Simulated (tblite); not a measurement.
CH$_{8}$OSSi$_{2}$: geometry relaxation (part 1 of 2)

CH$_{8}$OSSi$_{2}$, computed with GFN2-xTB geometry optimisation, gas phase (tblite 0.8.0).

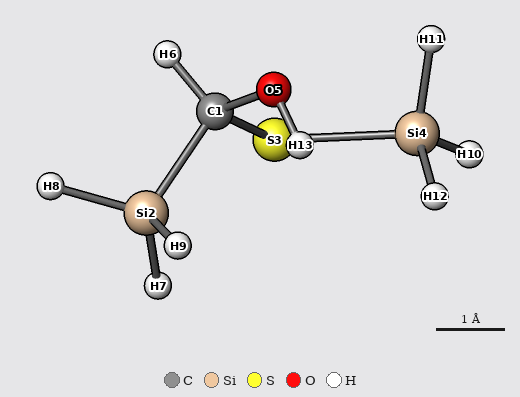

*The starting structure (ball-and-stick view, seen at a tilt; atoms are numbered from 1 in the order of the input).*

Bond lengths as drawn: C–H 1.11 Å, C–O 1.39 Å, C–S 1.81 Å, C–Si 1.87 Å, H–O 0.99 Å, H–Si 1.45 to 1.50 Å and S–Si 2.17 Å.

## Input file
```
{"job": {"kind": "relax", "xc": "GFN2-xTB", "basis": "xTB"}, "charge": 0, "multiplicity": 1}
C     -0.520175     0.885348    -0.012683
Si    -2.091448    -0.128970    -0.033264
S      0.485683     0.310690    -1.408986
Si     2.291432    -0.495347    -0.508721
O      0.132973     0.728853     1.204210
H     -0.810346     1.948632    -0.122810
H     -2.092134    -1.074691    -1.156088
H     -3.262415     0.775973    -0.038162
H     -2.168820    -0.890308     1.257452
H      3.161563    -0.960158    -1.590099
H      2.884886     0.651348     0.200357
H      1.928366    -1.556741     0.406958
H      0.087320    -0.213950     1.494759
```

The first line tells a small driver script what to run in tblite; the rest is the geometry in Å.

Launched with:
```bash
OMP_NUM_THREADS=1 python <driver script> task.json out
```

## What the program printed
```
step      E/eV     max force
  0    -462.39112    1.938
  1    -462.49058    1.016
  2    -462.55041    0.534
  3    -462.56837    0.455
  4    -462.58893    0.303
  5    -462.60243    0.383
  6    -462.61298    0.287
  7    -462.61905    0.160
  8    -462.62391    0.220
  9    -462.62894    0.221
 10    -462.63295    0.185
 11    -462.63524    0.121
 12    -462.63675    0.099
 13    -462.63810    0.108
 14    -462.63938    0.128
 15    -462.64035    0.089
 16    -462.64089    0.054
 17    -462.64124    0.054
 18    -462.64167    0.068
 19    -462.64220    0.070
 20    -462.64270    0.075
 21    -462.64307    0.059
 22    -462.64340    0.064
 23    -462.64385    0.087
 24    -462.64447    0.087
 25    -462.64510    0.076
 26    -462.64558    0.063
 27    -462.64602    0.067
 28    -462.64673    0.094
 29    -462.64787    0.129
 30    -462.64920    0.134
 31    -462.65018    0.073
 32    -462.65071    0.053
 33    -462.65110    0.048
 34    -462.65173    0.089
 35    -462.65261    0.102
 36    -462.65351    0.079
 37    -462.65430    0.081
 38    -462.65516    0.088
 39    -462.65623    0.101
 40    -462.65748    0.097
 41    -462.65872    0.089
 42    -462.65994    0.087
 43    -462.66138    0.116
 44    -462.66328    0.153
 45    -462.66539    0.183
 46    -462.66776    0.161
 47    -462.67011    0.124
 48    -462.67263    0.151
 49    -462.67546    0.167
 50    -462.67840    0.157
 51    -462.68097    0.196
 52    -462.68451    0.208
 53    -462.68903    0.258
 54    -462.69699    0.231
 55    -462.70125    0.129
 56    -462.70315    0.108
 57    -462.70431    0.122
 58    -462.70532    0.089
 59    -462.70759    0.084
 60    -462.70940    0.114
 61    -462.71119    0.114
 62    -462.71259    0.085
 63    -462.71399    0.107
 64    -462.71579    0.125
 65    -462.71814    0.125
 66    -462.72000    0.086
 67    -462.72100    0.084
 68    -462.72179    0.097
 69    -462.72290    0.125
 70    -462.72442    0.123
 71    -462.72623    0.143
 72    -462.72777    0.176
 73    -462.72927    0.161
 74    -462.73029    0.087
 75    -462.73091    0.063
 76    -462.73133    0.066
 77    -462.73214    0.081
 78    -462.73324    0.105
 79    -462.73470    0.110
 80    -462.73586    0.083
 81    -462.73651    0.055
 82    -462.73685    0.061
 83    -462.73719    0.056
 84    -462.73761    0.063
 85    -462.73808    0.065
 86    -462.73850    0.058
 87    -462.73908    0.059
 88    -462.73993    0.089
 89    -462.74057    0.081
 90    -462.74132    0.069
 91    -462.74200    0.071
 92    -462.74257    0.098
 93    -462.74381    0.109
 94    -462.74541    0.106
 95    -462.74755    0.104
 96    -462.74840    0.093
 97    -462.74940    0.087
 98    -462.75062    0.105
 99    -462.75166    0.084
100    -462.75324    0.082
101    -462.75429    0.072
102    -462.75509    0.089
103    -462.75582    0.079
104    -462.75657    0.097
105    -462.75768    0.055
106    -462.75875    0.063
107    -462.75921    0.072
108    -462.75993    0.078
109    -462.76061    0.066
110    -462.76120    0.057
111    -462.76162    0.070
112    -462.76209    0.048
113    -462.76267    0.057
114    -462.76320    0.065
115    -462.76406    0.069
116    -462.76519    0.077
117    -462.76650    0.079
118    -462.76769    0.077
119    -462.76861    0.060
120    -462.76898    0.101
121    -462.76974    0.057
122    -462.77023    0.047
123    -462.77069    0.040
124    -462.77114    0.042
125    -462.77157    0.040
126    -462.77196    0.037
127    -462.77232    0.037
128    -462.77264    0.044
129    -462.77289    0.049
130    -462.77306    0.039
131    -462.77318    0.027
132    -462.77332    0.024
133    -462.77347    0.028
134    -462.77361    0.034
135    -462.77372    0.024
136    -462.77381    0.029
137    -462.77393    0.034
138    -462.77408    0.042
139    -462.77421    0.041
140    -462.77432    0.026
141    -462.77441    0.022
142    -462.77450    0.022
143    -462.77458    0.027
144    -462.77466    0.025
145    -462.77475    0.021
146    -462.77483    0.019
147    -462.77489    0.018
148    -462.77493    0.014
149    -462.77496    0.013
150    -462.77499    0.015
151    -462.77503    0.020
152    -462.77507    0.019
153    -462.77509    0.013
154    -462.77512    0.012
155    -462.77514    0.018
156    -462.77518    0.022
157    -462.77521    0.019
158    -462.77524    0.016
159    -462.77527    0.019
160    -462.77532    0.028
161    -462.77542    0.037
162    -462.77554    0.036
163    -462.77566    0.026
164    -462.77574    0.029
165    -462.77583    0.041
166    -462.77594    0.039
167    -462.77622    0.036
168    -462.77642    0.037
169    -462.77668    0.040
170    -462.77697    0.048
171    -462.77718    0.080
172    -462.77771    0.061
173    -462.77811    0.047
174    -462.77853    0.036
175    -462.77862    0.035
176    -462.77876    0.035
177    -462.77905    0.044
178    -462.77931    0.060
179    -462.77962    0.057
180    -462.77986    0.046
181    -462.78000    0.038
182    -462.78007    0.023
183    -462.78012    0.019
184    -462.78016    0.018
185    -462.78019    0.016
186    -462.78021    0.014
187    -462.78023    0.006
```

## Trajectory as extended XYZ (Å, eV, eV/Å), 28 frames, from step=0 to step=187
```
13
Properties=species:S:1:pos:R:3:forces:R:3 step=0 energy=-462.39112
C    -0.5202    0.8853   -0.0127   -0.3910   0.3040   0.5110
Si   -2.0914   -0.1290   -0.0333   -1.7300  -0.8410   0.2290
S     0.4857    0.3107   -1.4090    0.8160  -0.0970  -0.8500
Si    2.2914   -0.4953   -0.5087    0.0720   0.8280   0.0120
O     0.1330    0.7289    1.2042    0.4700  -0.4890   0.7000
H    -0.8103    1.9486   -0.1228    0.8000  -0.3240  -0.1000
H    -2.0921   -1.0747   -1.1561   -0.0280   0.1640   0.1590
H    -3.2624    0.7760   -0.0382    0.2670  -0.1900  -0.0960
H    -2.1688   -0.8903    1.2575    0.1580   0.2030  -0.4040
H     3.1616   -0.9602   -1.5901   -0.3280   0.0840   0.0790
H     2.8849    0.6513    0.2004   -0.0620  -0.3020  -0.0900
H     1.9284   -1.5567    0.4070   -0.0920  -0.2370   0.1260
H     0.0873   -0.2140    1.4948    0.0480   0.8960  -0.2760
13
Properties=species:S:1:pos:R:3:forces:R:3 step=7 energy=-462.61905
C    -0.5354    0.8367    0.0060    0.0950   0.0400  -0.0470
Si   -2.1791   -0.1651   -0.0207   -0.0090   0.0100   0.0240
S     0.5225    0.3314   -1.4512    0.0290  -0.1260  -0.0640
Si    2.2762   -0.4433   -0.4899    0.0310   0.1210   0.0240
O     0.1637    0.7356    1.2068    0.0880  -0.1000   0.0410
H    -0.6792    1.9040   -0.1465   -0.0900   0.0980  -0.0900
H    -2.1187   -1.0795   -1.1605   -0.1060   0.0620   0.0970
H    -3.2958    0.7829   -0.0616    0.0780  -0.1200  -0.0240
H    -2.1627   -0.9098    1.2563   -0.0440   0.0390  -0.1330
H     3.0951   -0.9386   -1.5839   -0.0830   0.0550  -0.0460
H     2.9072    0.6516    0.2278    0.0180  -0.0160   0.0590
H     1.9179   -1.5513    0.3930   -0.0750   0.0020   0.0350
H     0.1153   -0.1741    1.5171    0.0670  -0.0630   0.1230
13
Properties=species:S:1:pos:R:3:forces:R:3 step=14 energy=-462.63938
C    -0.5142    0.8257    0.0029    0.0760  -0.0060  -0.1030
Si   -2.1683   -0.1560   -0.0203   -0.0600  -0.0320   0.0100
S     0.5236    0.3009   -1.4661   -0.0550  -0.0080   0.0690
Si    2.2773   -0.4201   -0.4718    0.0010   0.0620  -0.0120
O     0.2060    0.7188    1.1951    0.0360  -0.0290  -0.0140
H    -0.6621    1.8933   -0.1662   -0.0020   0.0060   0.0280
H    -2.1645   -1.0746   -1.1491   -0.0110  -0.0130  -0.0340
H    -3.2974    0.7668   -0.0756    0.0360   0.0290   0.0060
H    -2.1764   -0.9145    1.2383    0.0030   0.0000   0.0270
H     3.0527   -0.9084   -1.5981    0.0330   0.0240  -0.0120
H     2.9228    0.6566    0.2635   -0.0270  -0.0260  -0.0070
H     1.8921   -1.5311    0.3948   -0.0190  -0.0180   0.0530
H     0.1354   -0.1769    1.5457   -0.0100   0.0110  -0.0120
13
Properties=species:S:1:pos:R:3:forces:R:3 step=21 energy=-462.64307
C    -0.5098    0.8169   -0.0081    0.0270  -0.0250   0.0080
Si   -2.1710   -0.1638   -0.0193    0.0260   0.0410  -0.0020
S     0.5123    0.2825   -1.4732   -0.0120   0.0050  -0.0100
Si    2.2711   -0.4142   -0.4676   -0.0080   0.0200   0.0010
O     0.2308    0.7026    1.1741   -0.0080  -0.0040   0.0190
H    -0.6571    1.8888   -0.1622    0.0050  -0.0550  -0.0210
H    -2.1828   -1.0753   -1.1564   -0.0070   0.0030   0.0220
H    -3.2792    0.7836   -0.0738    0.0040   0.0120   0.0140
H    -2.1774   -0.9139    1.2460    0.0010   0.0030  -0.0120
H     3.0559   -0.8831   -1.5979    0.0070   0.0020   0.0270
H     2.9158    0.6572    0.2735   -0.0260   0.0160  -0.0110
H     1.8848   -1.5198    0.4099    0.0130  -0.0070  -0.0120
H     0.1335   -0.1806    1.5479   -0.0220  -0.0110  -0.0230
13
Properties=species:S:1:pos:R:3:forces:R:3 step=28 energy=-462.64673
C    -0.4958    0.7929   -0.0218   -0.0760   0.0270   0.0490
Si   -2.1721   -0.1577   -0.0143    0.0480   0.0540  -0.0240
S     0.5023    0.2590   -1.4938    0.0150  -0.0310  -0.0180
Si    2.2574   -0.3999   -0.4625    0.0750  -0.0220   0.0310
O     0.2497    0.6692    1.1593   -0.0210  -0.0280  -0.0540
H    -0.6431    1.8639   -0.1764    0.0390   0.0000   0.0150
H    -2.2076   -1.0712   -1.1461   -0.0240  -0.0190  -0.0210
H    -3.2509    0.8215   -0.0566   -0.0360   0.0080   0.0110
H    -2.1751   -0.9079    1.2471   -0.0130  -0.0220   0.0470
H     3.0744   -0.8545   -1.5744    0.0100  -0.0160  -0.0100
H     2.8806    0.6836    0.2755   -0.0200   0.0470   0.0040
H     1.8909   -1.5133    0.4140    0.0020  -0.0010  -0.0260
H     0.1163   -0.2049    1.5432    0.0010   0.0040  -0.0030
13
Properties=species:S:1:pos:R:3:forces:R:3 step=35 energy=-462.65261
C    -0.4852    0.7640   -0.0424    0.0440   0.0010  -0.0200
Si   -2.1787   -0.1387   -0.0109   -0.0830  -0.0560   0.0220
S     0.4961    0.1972   -1.5173    0.0270  -0.0300   0.0590
Si    2.2692   -0.3772   -0.4492   -0.0380  -0.0210  -0.0290
O     0.2670    0.6097    1.1294    0.0340  -0.0030   0.0490
H    -0.5907    1.8393   -0.1869   -0.0050   0.0510  -0.0360
H    -2.2661   -1.0632   -1.1329   -0.0150   0.0250  -0.0090
H    -3.2319    0.8702   -0.0221   -0.0280  -0.0060  -0.0020
H    -2.1824   -0.8949    1.2546   -0.0030   0.0350  -0.0310
H     3.1170   -0.8234   -1.5438    0.0110   0.0230   0.0100
H     2.8155    0.7554    0.2777    0.0100  -0.0190  -0.0210
H     1.9113   -1.5105    0.4064    0.0480   0.0360   0.0010
H     0.0858   -0.2470    1.5303   -0.0030  -0.0380   0.0060
13
Properties=species:S:1:pos:R:3:forces:R:3 step=42 energy=-462.65994
C    -0.4726    0.7322   -0.0532   -0.0150  -0.0590  -0.0520
Si   -2.2065   -0.1076   -0.0103   -0.0480  -0.0060   0.0300
S     0.4792    0.0917   -1.5179   -0.0060  -0.0230   0.0000
Si    2.2849   -0.3580   -0.4500    0.0280  -0.0110   0.0140
O     0.2705    0.5356    1.1206   -0.0450   0.0350  -0.0020
H    -0.5133    1.8124   -0.2127   -0.0310  -0.0500   0.0390
H    -2.3614   -1.0240   -1.1349    0.0300   0.0630   0.0360
H    -3.2510    0.9115    0.0185    0.0300   0.0290  -0.0200
H    -2.2039   -0.8557    1.2607   -0.0050  -0.0010  -0.0460
H     3.1934   -0.7643   -1.5069   -0.0100   0.0040  -0.0860
H     2.7555    0.8187    0.2499    0.0420   0.0680   0.0250
H     2.0011   -1.4928    0.4209    0.0150  -0.0400   0.0610
H     0.0511   -0.3191    1.5083    0.0150  -0.0080   0.0010
13
Properties=species:S:1:pos:R:3:forces:R:3 step=49 energy=-462.67546
C    -0.4695    0.6525   -0.0752   -0.0930   0.0430   0.0950
Si   -2.2678   -0.0542    0.0027    0.1260   0.0630  -0.0890
S     0.4749   -0.0901   -1.4902   -0.0580   0.0300   0.0510
Si    2.3345   -0.3373   -0.4368    0.0370   0.0710   0.0000
O     0.2419    0.4480    1.1199   -0.0480   0.0140  -0.0210
H    -0.4543    1.7336   -0.2452    0.0460  -0.1070  -0.0360
H    -2.4742   -0.9270   -1.1410   -0.0260  -0.0310  -0.0450
H    -3.2695    1.0107    0.0500    0.1180   0.0010   0.0210
H    -2.2504   -0.8205    1.2538   -0.0860  -0.0550   0.0570
H     3.2544   -0.6624   -1.5187   -0.0590  -0.0380   0.0170
H     2.7147    0.9091    0.2094   -0.0280  -0.0390  -0.0170
H     2.1629   -1.4599    0.4850    0.0520   0.0410  -0.0180
H     0.0294   -0.4219    1.4791    0.0180   0.0090  -0.0140
13
Properties=species:S:1:pos:R:3:forces:R:3 step=56 energy=-462.70315
C    -0.4731    0.5294   -0.0839    0.0780  -0.0310   0.0680
Si   -2.3143   -0.0120   -0.0015    0.0240   0.0300  -0.0290
S     0.4625   -0.3555   -1.4030   -0.0180  -0.0300  -0.1000
Si    2.3777   -0.2677   -0.4252    0.0490  -0.0160  -0.0650
O     0.1862    0.3310    1.1408    0.0020   0.0050   0.0610
H    -0.3589    1.5883   -0.3160    0.0000   0.0470   0.0330
H    -2.6490   -0.8024   -1.1717   -0.0170  -0.0390  -0.0750
H    -3.1289    1.1890    0.1137   -0.0630   0.0790   0.0010
H    -2.4060   -0.7994    1.2308   -0.0260  -0.0740   0.0290
H     3.2714   -0.5443   -1.5376    0.0250  -0.0050  -0.0260
H     2.6154    1.0401    0.1567   -0.0560   0.0360  -0.0380
H     2.4315   -1.3448    0.5543   -0.0230  -0.0210   0.0750
H     0.0125   -0.5712    1.4355    0.0230   0.0180   0.0670
13
Properties=species:S:1:pos:R:3:forces:R:3 step=63 energy=-462.71399
C    -0.4634    0.5049   -0.0579   -0.0160  -0.0440  -0.0050
Si   -2.3227   -0.0043   -0.0139   -0.0090   0.0760  -0.0140
S     0.4612   -0.4030   -1.3806    0.0380  -0.0180   0.0980
Si    2.4015   -0.2691   -0.4472   -0.0670   0.0190   0.0060
O     0.1716    0.3215    1.1813    0.0330  -0.0350  -0.0670
H    -0.3301    1.5605   -0.3026   -0.0200  -0.0020   0.0460
H    -2.6782   -0.7732   -1.2010    0.0440   0.0630   0.0230
H    -3.1016    1.2289    0.1202    0.0150  -0.0650  -0.0230
H    -2.4683   -0.8194    1.1987    0.0130  -0.0230  -0.0150
H     3.2846   -0.5443   -1.5712   -0.0090   0.0020   0.0530
H     2.5615    1.0674    0.1067    0.0080  -0.0400  -0.0760
H     2.4824   -1.3026    0.5861   -0.0020   0.0450  -0.0540
H     0.0285   -0.5866    1.4743   -0.0280   0.0220   0.0290
13
Properties=species:S:1:pos:R:3:forces:R:3 step=70 energy=-462.72442
C    -0.4557    0.4351   -0.0235    0.0130  -0.0200  -0.0120
Si   -2.3358    0.0306   -0.0223   -0.0910  -0.0680   0.0430
S     0.4539   -0.5532   -1.2929   -0.0630  -0.0320  -0.0480
Si    2.4132   -0.2521   -0.4666    0.0800   0.0850  -0.0370
O     0.1576    0.2636    1.2260    0.0190   0.0320   0.0160
H    -0.2854    1.4797   -0.2883    0.0510   0.0220  -0.0110
H    -2.7231   -0.6531   -1.2478    0.0600   0.0210  -0.0350
H    -3.0507    1.2964    0.1323    0.0060  -0.0040   0.0270
H    -2.5687   -0.8399    1.1388    0.0470   0.0310  -0.0250
H     3.3015   -0.5146   -1.5895   -0.0540  -0.0250   0.0150
H     2.4867    1.1279   -0.0202    0.0050   0.0270  -0.0050
H     2.6209   -1.1990    0.6201   -0.0200  -0.0370   0.0440
H     0.0126   -0.6406    1.5269   -0.0530  -0.0310   0.0290
13
Properties=species:S:1:pos:R:3:forces:R:3 step=77 energy=-462.73214
C    -0.4487    0.4219    0.0014    0.0020   0.0200  -0.0250
Si   -2.3322    0.0275   -0.0235    0.0410  -0.0690  -0.0010
S     0.4407   -0.5847   -1.2694   -0.0420   0.0020  -0.0160
Si    2.4070   -0.2348   -0.4799    0.0360  -0.0470   0.0230
O     0.1650    0.2523    1.2507   -0.0260   0.0080  -0.0100
H    -0.2600    1.4619   -0.2721    0.0140  -0.0020  -0.0020
H    -2.6647   -0.6007   -1.2954    0.0060  -0.0050   0.0330
H    -3.0437    1.2906    0.1436   -0.0320   0.0310   0.0550
H    -2.5685   -0.8674    1.1197    0.0150   0.0330  -0.0710
H     3.2745   -0.5504   -1.6034   -0.0140   0.0020  -0.0030
H     2.4730    1.1628   -0.0861    0.0100  -0.0120   0.0000
H     2.6121   -1.1648    0.6270    0.0080   0.0540   0.0090
H    -0.0278   -0.6334    1.5803   -0.0180  -0.0160   0.0080
```

Run time: the GFN2-xTB geometry optimisation behind this (13 atoms in its input) took 4.7 s on one thread of Arm Neoverse V1. The host was shared with other jobs.
